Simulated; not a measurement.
```xyz
7

C    -0.3209   -0.3427   -1.1829
C    -0.0294   -0.8304    0.1858
F     0.9054   -1.6117    0.4288
F     0.5397   -0.8533   -2.0627
F    -0.7194   -0.4720    1.1630
H    -1.3819   -0.6134   -1.3989
H    -0.2925    0.7722   -1.1372
```

Geometry: B3LYP-D3(BJ)/def2-SVP.

These are results of isolated molecule in a Gaussian basis; Kohn-Sham density functional theory, functional PBE0, not measurements.

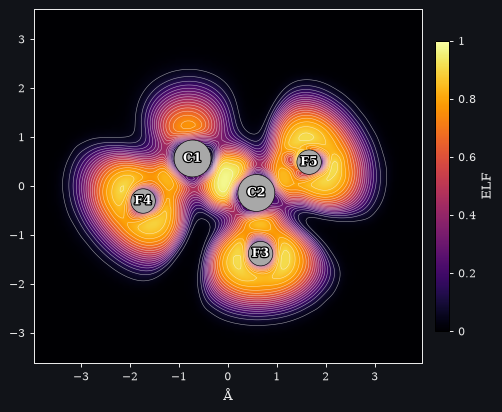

C2H2F3 (SMILES FC[C+](F)F) (charge +1). Electron localisation function on the plane of atoms F3, C2 and F5. Grey discs cover the atomic cores.

Q: Describe what can be read from this map.

A:
- Atoms in the plane: C and F.
- C–F (1.24 Å): the ELF peaks at about 0.85 between the atoms; a polar covalent bond.
- C–C (1.48 Å): the ELF peaks at about 1 between the atoms (a shared electron pair).
- C–F (1.33 Å): the ELF peaks at about 0.85 between the atoms (a polar covalent bond).
- The ELF also peaks beside F3, F4 and F5, away from the bonds: lone-pair regions.

The run behind this (7 atoms in its input) took 15 s (wall time) on one thread of Arm Neoverse N1. Command: `dft run input.yaml --threads 1 --pin off --max-ram 2610MiB --events-out events.jsonl --progress --plain --runs-dir runs`. The host was shared, so the time is rough. The program was a development build.
